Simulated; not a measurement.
**Band gap of GeH/GeH (chair bilayer) from density functionals to GW**

Wanted: a ladder of band gaps for GeH/GeH (chair bilayer), from density functionals to G0W0.

Calculated with an electronic-structure code; density functionals, hybrids and G0W0, plane waves, PAW.

### 1. Starting point

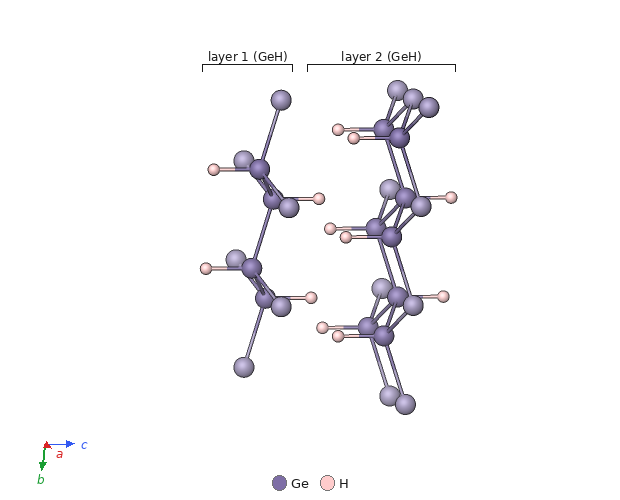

Start, viewed from the side, with the c axis across the page; germanium purple, hydrogen pink. 1×2×1 cells are drawn. Some periodic images of atoms are drawn too.

The cell holds 8 atoms: 4 Ge and 4 H. Cell: a = 4.003 Å, b = 4.003 Å, c = 39.800 Å, α = 90.0°, β = 90.0°, γ = 120.0°. Regions: layer 1 (GeH), 4 atoms (2 Ge and 2 H); layer 2 (GeH), 4 atoms (2 Ge and 2 H). Vacuum lies along c.

The structure was relaxed with PBEsol-D3(BJ). The runs that relaxed it are not among those shown. The Coulomb interaction is cut off across the vacuum.

The logs state that the PAW files were generated under PBE.

### 2. PBEsol on the 6×6×1 mesh

Levels along a band path and on the mesh show where this functional puts the band edges.

This step: DFT, PBEsol, plane waves, PAW; PAW set soft_1.

The input, input.yaml:

```yaml
crystal:
  lattice:
    - [4.0028251011, 0.0, 0.0]
    - [-2.0014125505, 3.4665482244, 0.0]
    - [0.0, 0.0, 39.8]
  atoms:
    - { symbol: Ge, position: [0.3333333333, 0.6666666667, 0.4530991326] }
    - { symbol: Ge, position: [0.6666666667, 0.3333333333, 0.434800514] }
    - { symbol: H, position: [0.3333333333, 0.6666666667, 0.4918624217] }
    - { symbol: H, position: [0.6666666667, 0.3333333333, 0.3959434081] }
    - { symbol: Ge, position: [0.3333333333, 0.6666666667, 0.5651946197] }
    - { symbol: Ge, position: [0.0, 0.0, 0.5468925416] }
    - { symbol: H, position: [0.3333333333, 0.6666666667, 0.6040565919] }
    - { symbol: H, position: [0.0, 0.0, 0.5080985572] }
  periodic: [true, true, false]
kpoints:
  mp_grid: { grid: [6, 6, 1] }
  band_path:
    path:
      - [0, 0, 0]
      - [0.5, 0, 0]
      - [0.3333333333333, 0.3333333333333, 0]
      - [0, 0, 0]
    npoints: 10
hamiltonian:
  xc: pbesol
  pseudopotentials: { kind: paw, paw: { folder: soft_1 }, xc_functional: pbe }
scf:
  occupations: { method: fermi_dirac, width: 0.02 }
  n_extra_bands: 6
output:
  eigenvalues: true
  write_density: true
  write_potential: true
  elf: true
  volumetric_format: npy
```

Started as:

```console
$ dft run input.yaml --threads 4 --pin off --max-ram 17510MiB --backend cpu --events-out ev --progress --plain --runs-dir out
```

Numbers of over 12 decimals in the logs are rounded to 6 here.

The log of the run:

```text
scf.n_extra_bands = 6 over 30 filled bands (N_el = 60.0): the run solves 36 bands
Engine: dft, aarch64-unknown-linux-gnu
Pseudopotentials: kind: paw
Pseudopotential: Ge, paw, valence charge 14, recommended cutoff 420 eV (normal), soft_1/Ge.paw
Pseudopotential: H, paw, valence charge 1, recommended cutoff 420 eV (normal), soft_1/H.paw
Functional definition: PBEsol
  exchange = pbesol_x
  correlation = pbesol_c
Crystal: 8 atoms, lattice volume = 552.264 Å³
Basis set: ecut = 420 eV, 10897 PW (Γ)
Bands: 36, of which v1, the nominal top of the filled ones, is band 30 counted from 1 (29 counted from 0)
Symmetry: 6 space group operations
Space group: P3m1 (ITA 156), of the structure as read, at distance tolerance 8.2e-5 Å
k-points: 7 of 36 (time reversal used)
Non-local potential: Ge, projectors of the file, l = 0: 2, l = 1: 2, l = 2: 3, l = 3: 1
Non-local potential: H, projectors of the file, l = 0: 2, l = 1: 1
PAW form: soft (Blöchl's): semilocal exchange-correlation on the pseudo side does not see the compensation charge
PAW frozen core: Ge, regenerated for the run's functional, and the local potential with it (the file was generated under x = pbe(κ = 0.804, μ = 0.219515), c = pbe(β = 0.066725))
PAW one-centre angular grid: Ge, 590 points (default); XC on 64 Gauss nodes
PAW one-centre angular grid: H, 110 points (default); XC on 64 Gauss nodes
Initial density: superposition of atomic densities (neutral atoms: chi_scale 0, normalization atom)
Initial wavefunctions: pseudopotential atomic-orbital guess
Functional: x = pbesol(κ = 0.804, μ = 0.123457), c = pbesol(β = 0.046)
SCF iter   1: F=—  HF=-17076.490907 eV  |F-HF|=—  |Δ(HF+E_count)|=         —  Δρ=2.64e-2  dr2=3.20e0  ethr=3.10e-3  ⟨swp⟩=10.7  Hψ=1330  notcnv=0
preconditioner: auto → Resta (q_TF=auto, 1.885 Å⁻¹)  ε∞=1.3  [insulator: Δε(μ)=1.165 eV  Ē_g=21.539 eV  σ=0.020 eV  W_gap=1.00  n_scr=64 (ndim 8)  ℏωp=12.2 eV  f_vac=0.737  D(μ)=0.00/eV (n_scr^D=0)  ε∞_Penn≈1.3  vacuum switching on, ρ_ref=3.4e-2 e/Å³]
SCF iter   2: F=—  HF=-17075.715987 eV  |F-HF|=—  |Δ(HF+E_count)|=   7.75e-1  Δρ=1.11e-2  dr2=5.91e-1  ethr=3.10e-3  ⟨swp⟩=3.3  Hψ=411  notcnv=0  defer=10
SCF iter   3: F=—  HF=-17075.652562 eV  |F-HF|=—  |Δ(HF+E_count)|=   6.34e-2  Δρ=3.44e-3  dr2=4.19e-1  ethr=9.84e-4  ⟨swp⟩=4.0  Hψ=429  notcnv=0  defer=10
SCF iter   4: F=—  HF=-17075.572566 eV  |F-HF|=—  |Δ(HF+E_count)|=   8.00e-2  Δρ=1.10e-3  dr2=5.62e-3  ethr=6.99e-4  ⟨swp⟩=4.3  Hψ=402  notcnv=0  defer=10
SCF iter   5: F=—  HF=-17075.572362 eV  |F-HF|=—  |Δ(HF+E_count)|=   2.04e-4  Δρ=3.50e-4  dr2=5.91e-4  ethr=9.36e-6  ⟨swp⟩=3.3  Hψ=435  notcnv=0  defer=10
SCF iter   6: F=—  HF=-17075.572616 eV  |F-HF|=—  |Δ(HF+E_count)|=   2.53e-4  Δρ=1.67e-4  dr2=1.09e-3  ethr=9.85e-7  ⟨swp⟩=3.3  Hψ=503  notcnv=0  defer=10
SCF iter   7: F=—  HF=-17075.572450 eV  |F-HF|=—  |Δ(HF+E_count)|=   1.65e-4  Δρ=4.43e-5  dr2=8.50e-6  ethr=9.85e-7  ⟨swp⟩=2.6  Hψ=328  notcnv=0  defer=10
SCF iter   8: F=—  HF=-17075.572467 eV  |F-HF|=—  |Δ(HF+E_count)|=   1.69e-5  Δρ=1.19e-5  dr2=8.15e-7  ethr=1.42e-8  ⟨swp⟩=3.7  Hψ=564  notcnv=0  defer=10
SCF iter   9: F=-17075.572467 eV  HF=-17075.572467 eV  |F-HF|=5.17e-8  |Δ(HF+E_count)|=   2.33e-7  Δρ=3.94e-6  dr2=6.70e-8  ethr=1.67e-10  ⟨swp⟩=15.4  Hψ=1224  notcnv=0
SCF 1 converged in 9 iterations: F = -17075.572467 eV  dr2 = 6.70e-8
[...]
NSCF: frozen V_eff on 31 k-points
WARN: The output density's exchange-correlation potential varies sharply where the density is thin. Do not read a vacuum level from v_tot or v_xc, or from such a field of the output density. On a cell that repeats whose density bears no net charge and no dipole along the vacuum's axis use v_es (v_loc + v_h of the components); under efield.dipole_correction with no amplitude use v_es + v_field, which holds any externa [...]
SCF converged after 9 iterations
Free energy (F): -17075.572467 eV
Harris-Foulkes:  -17075.572467 eV  (|F-HF|=5.17e-8)
Internal energy: -17075.572467 eV  (E = F + TS)
E sigma→0 (E₀):  -17075.572467 eV
Fermi energy:    -4.281980 eV
--- Per-component energies (eV) ---
  E_band       = -1346.373528
  E_kinetic    = 423.041933
  E_local      = -180285.048740  (includes V_loc(G=0)·N_el)
  E_nonlocal   = 884.015972
  E_hartree    = 89556.326587
  E_xc         = -317.328605
  E_vxc        = -303.588343  (∫ρ·V_xc dr)
  E_paw        = -7896.195708  (= ΣΔE_a)
  E_vpaw       = -1177.448541  (= ΣTr[D̂ρ^β])
  E_aug_tail   = -0.003552  (compensation charges beyond the density's cutoff)
  E_ewald      = 80555.947895
  E_core_change = 3.671751  (= ΣΔE_core)
  E_smearing   = -0.000000  (= −TS)
  E_closure    = 0.000000  (closes the sum)
  Σ components = -17075.572467   (vs F -17075.572467, Δ=0.00e0)
--- Band table (eV; the first three rows and the last of 7) ---
  k-point 0: bands = [... 26 lower, -4.9259, -4.9259, -4.8311, -4.8311, -3.7469, -3.4376, -1.1183 (-1.1183°), -0.7862, ... 2 higher]
  k-point 1: bands = [... 26 lower, -6.9296, -6.3414, -5.4858, -5.3625, -2.4288, -2.3149, -1.1510 (-1.1510°), -0.5977 (-0.5978°), ... 2 higher]
  k-point 2: bands = [... 26 lower, -7.5319, -7.1765, -6.2418, -6.1040, -2.9395, -2.6320, -1.2350, -0.3353 (-0.3353°), ... 2 higher]
  k-point 6: bands = [... 26 lower, -8.3435, -7.8988, -7.7495, -7.5160, -1.2685, -1.0952, -0.8999, 0.2969, ... 2 higher]
  ° read free of the cell's end (the report's vacuum.weakly_bound_levels)
```

The job ended after 12 s (4 threads of Arm Neoverse V1, shared host; peak memory 0.98 GiB; 45 s of CPU time).

In the SCF lines HF is the Harris–Foulkes energy and dr2 the Hartree energy of the density residual, in eV; the loop may stop once dr2 is under the threshold and the program's other checks hold. Hψ counts applications of the Hamiltonian.

Numbers from this step:

- filled bands: 30
- gap: 1.084 eV
- valence top at: Γ
- conduction bottom at: Γ
- least direct gap: 1.084 eV
- cell height: 39.8 Å
- thickness between outer atoms: 8.283 Å
- ionisation potential (top face): 4.800 eV
- electron affinity (top face): 3.716 eV

Over mesh and path the gap is 1.084 eV, direct, at k = Γ. The program's warnings for this run: xc potential rough in thin density.

### 3. PBEsol+SOC on the 6×6×1 mesh

This run has two-component orbitals with spin-orbit coupling.

This step: DFT, PBEsol with spin-orbit coupling, plane waves, PAW; PAW set soft_1.

input.yaml, the sections that differ from step 2:

```yaml
kpoints:
  mp_grid: { grid: [6, 6, 1] }
  band_path:
    path: [[0.0, 0.0, 0.0], [0.5, 0.0, 0.0], [0.3333333333, 0.3333333333, 0.0]]
    npoints: 1
hamiltonian:
  xc: pbesol
  pseudopotentials: { kind: paw_fr, paw: { folder: soft_1 }, xc_functional: pbe }
scf:
  occupations: { method: fermi_dirac, width: 0.02 }
  n_extra_bands: 12
magnetization:
  noncollinear: true
  spin_orbit: true
# crystal, output: as in step 2
```

The log of the run:

```text
[...]
non-collinear run that drives no moment, with spin-orbit: no starting moment large enough to seed its density (crystal.atoms[].spin), no starting occupations that ask for one, no magnetisation constraint and no magnetic field, so the semilocal B_xc is pinned to zero
Crystal: 8 atoms, lattice volume = 552.264 Å³
Basis set: ecut = 420 eV, 10897 PW (Γ)
Bands: 72, of which v1, the nominal top of the filled ones, is band 60 counted from 1 (59 counted from 0)
Symmetry: 6 space group operations + 6 with time reversal
[...]
k-points: 7 of 36 (time reversal used)
Projection manifold: j_resolved (fully-relativistic pseudo-atomic orbitals)
[...]
SCF iter   1: F=—  HF=-17076.870030 eV  |F-HF|=—  |Δ(HF+E_count)|=         —  Δρ=2.64e-2  dr2=3.20e0  dr2_m=0.00e0 (ungated)  ethr=3.10e-3  |M|=0.00e0 ∫|m|=0.00e0 μB  |m|>n=0.0e0 m-floor=0.0e0 τ_xc=0.0e0  β_m=0.30  ⟨swp⟩=10.3  Hψ=2767  notcnv=0
[...]
site 4: m = (+0.0000, +0.0000, +0.0000) μB, |m| = 0.0000 μB  (R = 0.64 Å)
  site 5: m = (+0.0000, +0.0000, +0.0000) μB, |m| = 0.0000 μB  (R = 0.64 Å)
  site 6: m = (+0.0000, +0.0000, +0.0000) μB, |m| = 0.0000 μB  (R = 0.64 Å)
  site 7: m = (+0.0000, +0.0000, +0.0000) μB, |m| = 0.0000 μB  (R = 0.64 Å)
Free energy (F): -17075.949092 eV
[...]
Internal energy: -17075.949092 eV  (E = F + TS)
E sigma→0 (E₀):  -17075.949092 eV
Fermi energy:    -4.239226 eV
[...]
--- Band table (eV; the first three rows and the last of 7) ---
  k-point 0: bands = [... 56 lower, -4.8292, -4.8292, -4.7335, -4.7335, -3.7452, -3.7452, -3.4372, -3.4372, ... 8 higher]
  k-point 1: bands = [... 56 lower, -5.4834, -5.4831, -5.3604, -5.3595, -2.4309, -2.4282, -2.3145, -2.3141, ... 8 higher]
  k-point 2: bands = [... 56 lower, -6.2406, -6.2395, -6.1025, -6.1014, -2.9398, -2.9371, -2.6319, -2.6300, ... 8 higher]
  k-point 6: bands = [... 56 lower, -7.7561, -7.7372, -7.5145, -7.5136, -1.2734, -1.2617, -1.0966, -1.0928, ... 8 higher]
  ° read free of the cell's end (the report's vacuum.weakly_bound_levels)
[key lines of the parts left out:]
SCF converged after 10 iterations
Magnetization: |M| = 0.0000 μB,  M = (+0.0000, +0.0000, +0.0000) μB
```

Wall time 46 s (4 threads); peak memory 2.9 GiB.

This step gave:

- gap: 0.9883 eV
- valence top at: Γ
- conduction bottom at: Γ
- least direct gap: 0.9883 eV
- cell height: 39.8 Å
- thickness between outer atoms: 8.283 Å
- ionisation potential (top face): 4.703 eV
- electron affinity (top face): 3.715 eV

Over mesh and listed points the gap is 0.988 eV, direct, at k = Γ. PBEsol+SOC against PBEsol: 0.988 − 1.084 = −0.096 eV, with the same mesh, set of files (read in its fully relativistic form for the spin-orbit run) and cutoff, and both edges at the same k points. The spin-orbit run sees mesh and listed points alone, so its gap is an upper bound: the coupling can move an edge off these points, the more so as this crystal has no centre of inversion, and the change over the zone, its sign included where it is small, is not known. The program's warnings for this run: xc potential rough in thin density.

### 4. HSE06 on the 3×3×1 mesh

HSE06 mixes in a quarter of exact exchange at short range.

This step: DFT, HSE06, plane waves, PAW; PAW set soft_1.

input.yaml, as its differences from that of step 3:

```diff
@@ -16,3 +16,3 @@
 kpoints:
-  mp_grid: { grid: [6, 6, 1] }
+  mp_grid: { grid: [3, 3, 1] }
   band_path:
@@ -21,10 +21,7 @@
 hamiltonian:
-  xc: pbesol
-  pseudopotentials: { kind: paw_fr, paw: { folder: soft_1 }, xc_functional: pbe }
+  xc: hse06
+  pseudopotentials: { kind: paw, paw: { folder: soft_1 } }
 scf:
-  occupations: { method: fermi_dirac, width: 0.02 }
-  n_extra_bands: 12
-magnetization:
-  noncollinear: true
-  spin_orbit: true
+  occupations: { method: fixed }
+  n_extra_bands: 6
 output:
```

The log of the run:

```text
[...]
davidson cushion auto → on  (no smearing: the cushion is to keep the highest requested band from converging to the state above it; pin scf.eigensolver.cushion to override)
Crystal: 8 atoms, lattice volume = 552.264 Å³
Basis set: ecut = 420 eV, 10897 PW (Γ)
Bands: 36, of which v1, the nominal top of the filled ones, is band 30 counted from 1 (29 counted from 0)
[... 1 set-up line as in the run before ...]
[...]
k-points: 3 of 9 (time reversal used)
[...]
Internal energy: -17245.553014 eV  (E = F + TS)
E sigma→0 (E₀):  -17245.553014 eV
Fermi energy:    -5.239347 eV
[...]
--- Band table (eV) ---
  k-point 0: bands = [... 26 lower, -5.3293, -5.3293, -5.2393, -5.2393, -3.2020, -2.9645, -0.8355, -0.4932, ... 2 higher]
  k-point 1: bands = [... 26 lower, -8.3003, -7.8927, -6.7297, -6.5921, -2.4706, -2.1786, -0.7529, 0.0795, ... 2 higher]
  k-point 2: bands = [... 26 lower, -8.9336, -8.6691, -8.4117, -8.2591, -0.7866, -0.5793, -0.3634, 0.8291, ... 2 higher]
  the weakly bound empty levels are not read free of the cell's end (exact_exchange)
[key lines of the parts left out:]
Free energy (F): -17245.553014 eV
```

It took 76 s on 4 threads; peak memory 1.3 GiB.

This step gave:

```
gap                             : 2.037 eV
valence top at                  : Γ
conduction bottom at            : Γ
least direct gap                : 2.037 eV
ionisation potential (top face) : 5.216 eV
electron affinity (top face)    : 3.178 eV
exact-exchange fraction         : 0.25
```

Over mesh and listed points the gap is 2.037 eV, direct, at k = Γ. HSE06 against PBEsol: 2.037 − 1.084 = +0.953 eV. The runs also differ in mesh (6×6×1 and 3×3×1), so how much of this comes from the functional alone is not known. The program's warnings for this run: xc potential rough in thin density.

### 5. G0W0@PBEsol, 6×6×1 mesh, 511 empty bands, screening to 55 eV, PAW set soft_1 files

G0W0 replaces the xc potential by a self-energy built once from the orbitals of the start. Levels are corrected in the window of bands that the input names, at points of the mesh.

This step: G0W0 on PBEsol, plane waves, PAW; PAW set soft_1.

input.yaml, as its differences from that of step 4:

```diff
@@ -16,17 +16,14 @@
 kpoints:
-  mp_grid: { grid: [3, 3, 1] }
-  band_path:
-    path: [[0.0, 0.0, 0.0], [0.5, 0.0, 0.0], [0.3333333333, 0.3333333333, 0.0]]
-    npoints: 1
+  mp_grid: { grid: [6, 6, 1] }
 hamiltonian:
-  xc: hse06
-  pseudopotentials: { kind: paw, paw: { folder: soft_1 } }
+  xc: pbesol
+  pseudopotentials: { kind: paw, paw: { folder: soft_1 }, xc_functional: pbe }
 scf:
   occupations: { method: fixed }
-  n_extra_bands: 6
-output:
-  eigenvalues: true
-  write_density: true
-  write_potential: true
-  elf: true
-  volumetric_format: npy
+  convergence: { dr2_threshold: 1.0e-10 }
+gw:
+  n_empty_bands: 511
+  ecut_chi: 55.0
+  qp_bands: [v2, c2]
+  qp_kpoints: band_edges
+  screening: { model: contour_deformation }
```

The log of the run:

```text
[...]
Crystal: 8 atoms, lattice volume = 552.264 Å³
Basis set: ecut = 420 eV, 10897 PW (Γ)
Bands: 38, of which v1, the nominal top of the filled ones, is band 30 counted from 1 (29 counted from 0)
[... 1 set-up line as in the run before ...]
[...]
k-points: 7 of 36 (time reversal used)
[...]
1    32     -2.3149    -8.7086    -3.4423   -12.7151  0.7206    -1.7239    -1.7507  root
[...]
3    29     -6.5337   -15.1191     1.6785   -13.0763  0.7014    -6.9080    -6.8980  root
     3    30     -6.3930   -15.2246     1.6419   -13.2282  0.7035    -6.7564    -6.7476  root
     3    31     -3.0916    -8.1974    -3.3694   -12.0797  0.7267    -2.5591    -2.5787  root
     3    32     -2.8704    -7.8603    -3.4025   -11.7275  0.7247    -2.3891    -2.4057  root
[key lines of the parts left out:]
SCF converged after 12 iterations
Free energy (F): -17075.572467 eV
Fermi energy:    -4.831066 eV
```

Elapsed: 9.6 min, on 4 threads; peak memory 7.1 GiB.

This step gave:

```
bands summed                                    : 541
plane waves in the screening matrix             : 559
G0W0 gap over the corrected points              : 2.059 eV
k of the valence top                            : 0, 0, 0
k of the conduction bottom                      : 0, 0, 0
starting gap on the mesh                        : 1.084 eV
Z at the valence top                            : 0.7181
Z at the conduction bottom                      : 0.7273
least direct G0W0 gap over the corrected points : 2.059 eV
```

Over 4 of 7 irreducible mesh points the G0W0 gap is 2.059 eV, direct, at k = Γ. The PBEsol gap of this run on the mesh is 1.084 eV. The two states that bound the G0W0 gap lie that far apart at the start, so the correction of the gap is 2.059 − 1.084 = +0.975 eV.

### 6. All levels together

Each gap is the least one over the points named; times are wall times on shared hosts, not benchmarks. A G0W0 time includes the run's own self-consistent start. Runs with listed points see these and the mesh alone, so an edge that moves elsewhere is missed. Rows marked * are further runs, not shown as steps, whose inputs differ from the G0W0 step on the same start in the columns given; solver thresholds can differ too. Rows marked ? have an edge level that the program doubts.

| level | mesh | files, cutoff | bands summed, screening | points | gap (eV) | valence top | conduction bottom | least direct gap (eV) | time |
| --- | --- | --- | --- | --- | --- | --- | --- | --- | --- |
| PBEsol | 6×6×1 | soft_1 PAW, 420 eV | - | mesh and path | 1.084 | Γ | Γ | 1.084 | 12 s |
| PBEsol+SOC | 6×6×1 | soft_1 PAW, 420 eV | - | mesh and listed points | 0.988 | Γ | Γ | 0.988 | 46 s |
| HSE06 | 3×3×1 | soft_1 PAW, 420 eV | - | mesh and listed points | 2.037 | Γ | Γ | 2.037 | 76 s |
| G0W0@PBEsol*? | 6×6×1 | soft_1 PAW, 420 eV | 236, 30 eV | 4 of 7 irreducible mesh points | 1.894 | Γ | Γ | 1.894 | 1.9 min |
| G0W0@PBEsol | 6×6×1 | soft_1 PAW, 420 eV | 541, 55 eV | 4 of 7 irreducible mesh points | 2.059 | Γ | Γ | 2.059 | 9.6 min |

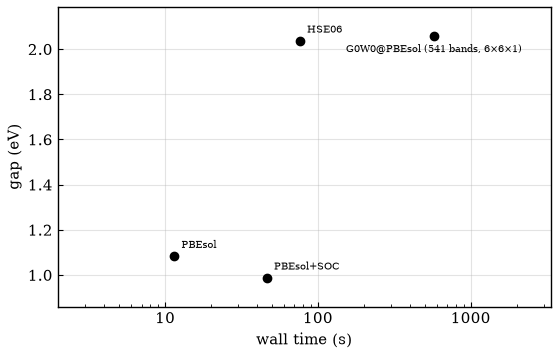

Gap against wall time for the runs shown as steps.

### 7. Summary of results

- PBEsol, over mesh and path: 1.084 eV
- PBEsol+SOC, over mesh and listed points: 0.988 eV
- HSE06, over mesh and listed points: 2.037 eV
- G0W0@PBEsol (541 bands, 6×6×1), over 4 of 7 irreducible mesh points: 2.059 eV
- known limits: finite bands, screening cutoff and k mesh; no spin-orbit coupling in G0W0; screening cutoff under 40 eV in some runs

The rows run from 0.988 eV (PBEsol+SOC) to 2.059 eV (G0W0@PBEsol (541 bands, 6×6×1)). They differ in mesh, bands and screening cutoff of G0W0 and the points over which the gap was sought as well as in level, so only pairs that share these are like for like. PBEsol+SOC against PBEsol: 0.988 − 1.084 = −0.096 eV, with the same mesh, set of files (read in its fully relativistic form for the spin-orbit run) and cutoff, and both edges at the same k points. The spin-orbit run sees mesh and listed points alone, so its gap is an upper bound: the coupling can move an edge off these points, the more so as this crystal has no centre of inversion, and the change over the zone, its sign included where it is small, is not known. G0W0@PBEsol (541 bands, 6×6×1) moves the gap of its own start on the mesh by 2.059 − 1.084 = +0.975 eV, between the same two levels. Both edges that PBEsol shows over mesh and path lie at k points where levels were corrected. Levels at other points were not corrected, so a lower G0W0 gap elsewhere in the zone is not ruled out. What spin-orbit coupling does to the G0W0 levels was not computed, so no sum with the G0W0 gap is formed. For G0W0@PBEsol: from 236 bands and 30 eV to 541 bands and 55 eV the gap moves by 2.059 − 1.894 = +0.165 eV; bands and screening cutoff rise together, so their parts are not told apart. Two runs can't test a law of convergence, so the limit is not known. The G0W0 runs are scalar-relativistic. No pair of G0W0 runs that differ in the mesh alone is shown (6×6×1 is a supercell whose nearest images lie 24 Å apart), so the error from the mesh is not known here. G0W0 is shown with one set of atomic data (soft_1 PAW), so the error from the files is not known here. A screening cutoff under 40 eV is crude: G0W0@PBEsol with 236 bands at 30 eV.

[Paths, hosts, dates, memory and timing lines, banners, echoed tables and standing remarks are left out of the program output.]

[Logs are printed without paths, hosts, clocks, repeated set-up lines and the standing remarks that a program may print on its own settings, such as how far it seeks lower states.]

[Runs of the session that timed out or met a known fault of the program may be left out.]

[Cells called generated may have been cut or substituted from an entry of the Crystallography Open Database or the Materials Project.]

[Hosts, paths, dates, database ids (printed as entryN), source tags and the programs' standing remarks are cut or masked in the printed files.]
